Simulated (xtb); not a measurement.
Molecular dynamics, with input and output: C₂H₂FGa (charge −1) (part 2 of 2)

Continued. System: C₂H₂FGa, charge −1, multiplicity 2. Method: GFN2-xTB (xtb 6.7.1). The geometry comes from this level: GFN2-xTB. The settings are looser than a standard set-up, so the numbers are not reference values.

### Trajectory as extended XYZ (Å, eV, eV/Å), 25 frames, from step=0 to step=24
```
6
Properties=species:S:1:pos:R:3 step=0 time_fs=0.0 energy=-309.38054
C    -0.3991    0.9093   -1.6106
C    -0.1305    0.3760   -0.5623
Ga    0.2996   -0.5290    1.1127
F    -0.0613   -2.2234    1.2159
H    -0.6363    1.3786   -2.5253
H     0.9276    0.0884    2.3696
6
Properties=species:S:1:pos:R:3 step=1 time_fs=20.0 energy=-309.91410
C    -0.3410    0.9933   -1.7435
C    -0.1808    0.4821   -0.6726
Ga    0.2639   -0.5182    1.1138
F    -0.0130   -2.3903    1.3147
H    -0.7568    1.5532   -2.4543
H     2.4970   -0.0463    3.2031
6
Properties=species:S:1:pos:R:3 step=2 time_fs=40.0 energy=-309.59159
C    -0.3969    1.1977   -1.9642
C    -0.2356    0.5674   -0.8962
Ga    0.2525   -0.5060    1.1709
F     0.0087   -2.6164    1.3817
H    -0.2762    1.5486   -2.8764
H     3.7241   -0.0818    3.7037
6
Properties=species:S:1:pos:R:3 step=3 time_fs=60.0 energy=-309.45204
C    -0.3475    1.3202   -2.1714
C    -0.3253    0.6665   -1.0845
Ga    0.2434   -0.5232    1.2281
F     0.0300   -2.7130    1.4213
H    -0.4266    1.8531   -3.0621
H     4.5944   -0.0097    3.9055
6
Properties=species:S:1:pos:R:3 step=4 time_fs=80.0 energy=-309.48499
C    -0.3127    1.3753   -2.2693
C    -0.3581    0.7525   -1.1974
Ga    0.2241   -0.5784    1.2566
F     0.0600   -2.6193    1.4431
H    -0.5229    2.0583   -3.1266
H     5.4369    0.1594    4.0981
6
Properties=species:S:1:pos:R:3 step=5 time_fs=100.0 energy=-309.39394
C    -0.3656    1.4210   -2.2396
C    -0.3047    0.7858   -1.2254
Ga    0.1953   -0.6495    1.2515
F     0.0927   -2.4073    1.4550
H    -0.0701    1.8025   -3.2854
H     6.3684    0.3931    4.3614
6
Properties=species:S:1:pos:R:3 step=6 time_fs=120.0 energy=-309.46254
C    -0.2874    1.3476   -2.1784
C    -0.2704    0.7951   -1.1396
Ga    0.1627   -0.6560    1.2105
F     0.1110   -2.3671    1.4843
H    -0.5413    1.9942   -3.0892
H     7.4156    0.6606    4.7057
6
Properties=species:S:1:pos:R:3 step=7 time_fs=140.0 energy=-309.90502
C    -0.2897    1.2808   -2.0356
C    -0.1818    0.7239   -0.9752
Ga    0.1287   -0.5820    1.1352
F     0.1152   -2.5587    1.5387
H    -0.4423    1.8414   -2.9770
H     8.5669    0.9522    5.1179
6
Properties=species:S:1:pos:R:3 step=8 time_fs=160.0 energy=-309.77557
C    -0.3108    1.2026   -1.8424
C    -0.0750    0.6054   -0.7677
Ga    0.0935   -0.5113    1.0487
F     0.1134   -2.6955    1.5712
H    -0.2156    1.5532   -2.8363
H     9.8007    1.2696    5.5783
6
Properties=species:S:1:pos:R:3 step=9 time_fs=180.0 energy=-309.50173
C    -0.2430    1.0884   -1.7455
C    -0.0083    0.5586   -0.6298
Ga    0.0606   -0.4930    0.9997
F     0.1051   -2.6846    1.5561
H    -0.6803    1.6676   -2.4493
H    11.1017    1.6111    6.0732
6
Properties=species:S:1:pos:R:3 step=10 time_fs=200.0 energy=-309.94489
C    -0.3266    1.1149   -1.7725
C     0.1394    0.6461   -0.7511
Ga    0.0318   -0.5554    1.0390
F     0.0907   -2.5385    1.4890
H    -0.5251    1.5088   -2.6561
H    12.4576    1.9720    6.5949
6
Properties=species:S:1:pos:R:3 step=11 time_fs=220.0 energy=-309.83202
C    -0.3744    1.1531   -1.8730
C     0.2856    0.7776   -0.9561
Ga    0.0018   -0.6372    1.1116
F     0.0752   -2.3620    1.3936
H    -0.7116    1.4528   -2.7750
H    13.8513    2.3440    7.1369
6
Properties=species:S:1:pos:R:3 step=12 time_fs=240.0 energy=-309.78410
C    -0.3473    1.1603   -1.9976
C     0.3563    0.8347   -1.0758
Ga   -0.0279   -0.6433    1.1638
F     0.0709   -2.4070    1.3149
H    -1.1568    1.5794   -2.5439
H    15.2733    2.7219    7.6959
6
Properties=species:S:1:pos:R:3 step=13 time_fs=260.0 energy=-309.80148
C    -0.3863    1.1968   -1.9896
C     0.3744    0.7680   -1.1111
Ga   -0.0516   -0.5852    1.1850
F     0.0745   -2.6169    1.2487
H    -0.7663    1.4967   -3.0112
H    16.7164    3.1041    8.2686
6
Properties=species:S:1:pos:R:3 step=14 time_fs=280.0 energy=-309.80043
C    -0.2849    1.1641   -1.9952
C     0.2278    0.6305   -0.9788
Ga   -0.0640   -0.5377    1.1715
F     0.0681   -2.7146    1.1836
H    -0.6942    1.7016   -2.9370
H    18.1731    3.4901    8.8507
6
Properties=species:S:1:pos:R:3 step=15 time_fs=300.0 energy=-310.01072
C    -0.1276    1.0827   -1.8864
C    -0.0226    0.4763   -0.8071
Ga   -0.0671   -0.5264    1.1291
F     0.0479   -2.6298    1.1218
H    -0.4416    1.7414   -2.7642
H    19.6376    3.8788    9.4386
6
Properties=species:S:1:pos:R:3 step=16 time_fs=320.0 energy=-310.08705
C    -0.0502    1.0204   -1.7075
C    -0.2510    0.3418   -0.7400
Ga   -0.0665   -0.5503    1.0955
F     0.0196   -2.4192    1.0514
H     0.4019    1.3827   -2.6294
H    21.1046    4.2687   10.0292
6
Properties=species:S:1:pos:R:3 step=17 time_fs=340.0 energy=-310.06571
C     0.1394    0.9073   -1.5976
C    -0.5399    0.2685   -0.8524
Ga   -0.0623   -0.5672    1.1105
F    -0.0108   -2.2727    0.9504
H     0.4137    1.6231   -2.3190
H    22.5711    4.6586   10.6207
6
Properties=species:S:1:pos:R:3 step=18 time_fs=360.0 energy=-310.03750
C     0.2053    0.8417   -1.4771
C    -0.7234    0.2054   -1.0131
Ga   -0.0616   -0.5211    1.1419
F    -0.0376   -2.3682    0.8168
H     0.8214    1.3845   -2.0720
H    24.0349    5.0477   11.2122
6
Properties=species:S:1:pos:R:3 step=19 time_fs=380.0 energy=-309.79776
C     0.2220    0.7886   -1.4340
C    -0.7642    0.1455   -0.9989
Ga   -0.0765   -0.4704    1.1530
F    -0.0590   -2.4878    0.6954
H     1.0948    1.0867   -1.8278
H    25.4948    5.4358   11.8030
6
Properties=species:S:1:pos:R:3 step=20 time_fs=400.0 energy=-309.93000
C     0.2875    0.6689   -1.4348
C    -0.7033    0.1424   -0.8223
Ga   -0.1092   -0.4629    1.1372
F    -0.0738   -2.4723    0.6272
H     0.6854    1.3593   -2.1242
H    26.9510    5.8231   12.3931
6
Properties=species:S:1:pos:R:3 step=21 time_fs=420.0 energy=-310.01415
C     0.2135    0.6768   -1.5305
C    -0.5154    0.1752   -0.6452
Ga   -0.1478   -0.5076    1.1222
F    -0.0848   -2.3304    0.6169
H     0.7696    0.9003   -2.4555
H    28.4010    6.2091   12.9813
6
Properties=species:S:1:pos:R:3 step=22 time_fs=440.0 energy=-310.15776
C     0.1885    0.6656   -1.7573
C    -0.4208    0.3645   -0.7572
Ga   -0.1779   -0.5769    1.1753
F    -0.0937   -2.2145    0.6166
H     0.7566    1.0092   -2.6615
H    29.8431    6.5929   13.5669
6
Properties=species:S:1:pos:R:3 step=23 time_fs=460.0 energy=-310.01590
C     0.2022    0.6917   -1.9763
C    -0.3388    0.5625   -0.9327
Ga   -0.2104   -0.5981    1.2552
F    -0.0930   -2.3006    0.5613
H     0.4242    1.0528   -3.0296
H    31.2756    6.9742   14.1490
6
Properties=species:S:1:pos:R:3 step=24 time_fs=480.0 energy=-309.89783
C     0.1072    0.7865   -2.1502
C    -0.1747    0.6569   -0.9960
Ga   -0.2453   -0.5920    1.3049
F    -0.0899   -2.4407    0.5062
H     0.5476    0.6373   -3.1777
H    32.6983    7.3527   14.7277
```

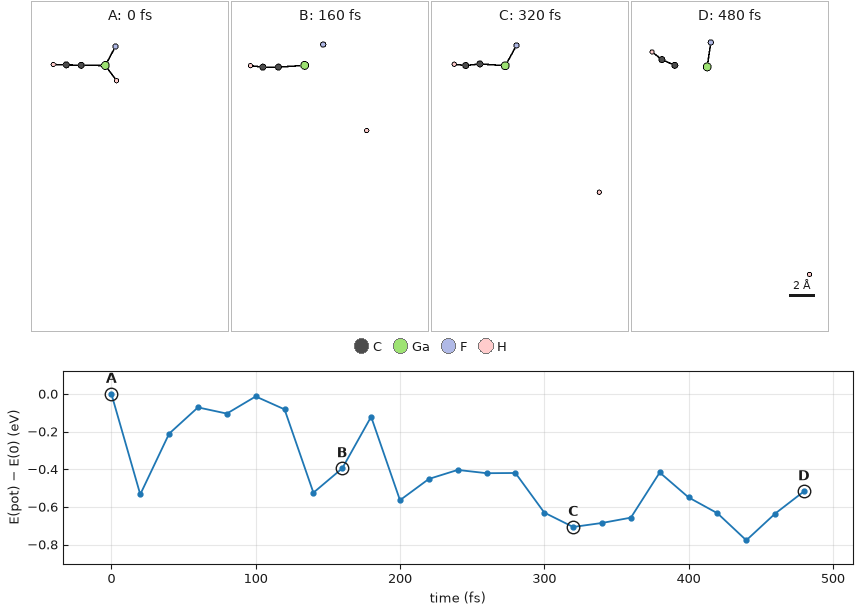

*Frames of the molecular dynamics (ball-and-stick, seen on its broad side) above the curves, on which the letters mark them.*

The trajectory kept here has 25 frames over 480 fs. The potential energy ends 0.517 eV below its first value. After an unweighted best fit of the last frame on the first, the root-mean-square displacement is 12.72 Å, and H6 has moved furthest (28.30 Å).

This output came from the following input.

### Input (geo.gen)
```
6 C
 C Ga F H
   1  1     -0.39909000      0.90935000     -1.61061000
   2  1     -0.13050000      0.37602000     -0.56227000
   3  2      0.29963000     -0.52900000      1.11266000
   4  3     -0.06132000     -2.22338000      1.21589000
   5  4     -0.63635000      1.37858000     -2.52531000
   6  4      0.92762000      0.08843000      2.36964000
```

### File input.inp
```
$chrg -1
$spin 1
$md
   temp=300
   time=0.5
   step=0.5
   dump=20.0
   hmass=1
   shake=0
$end
```

Launched with:
```bash
xtb geo.gen --gfn2 --etemp 7000 --input input.inp --md | tee out.txt
```

### Summary

```csv
quantity,value
outcome,finished
trajectory,"25 frames kept, 480 fs"
electrons treated,21
potential energy (first step),−11.369525 hartree
dispersion energy (first step),−0.003126 hartree
basis functions (first step),24
hardware,"1 thread of Arm Neoverse V1, 24 GiB of memory available, shared host"
wall time,1.9 s
peak memory,0.072 GiB
```

Settings noted for this run: method = gfn2-xtb; task = md; x = {"md_temperature": 300, "md_time": 0.5, "time_step": 0.5, "md_dump": 20.0, "hydrogen_mass": 1, "shake": 0, "etemp": 7000}; partner = anion. These settings are looser than, or depart from, a standard set-up, so the numbers are not reference values for this system. So short a trajectory is not equilibrated.
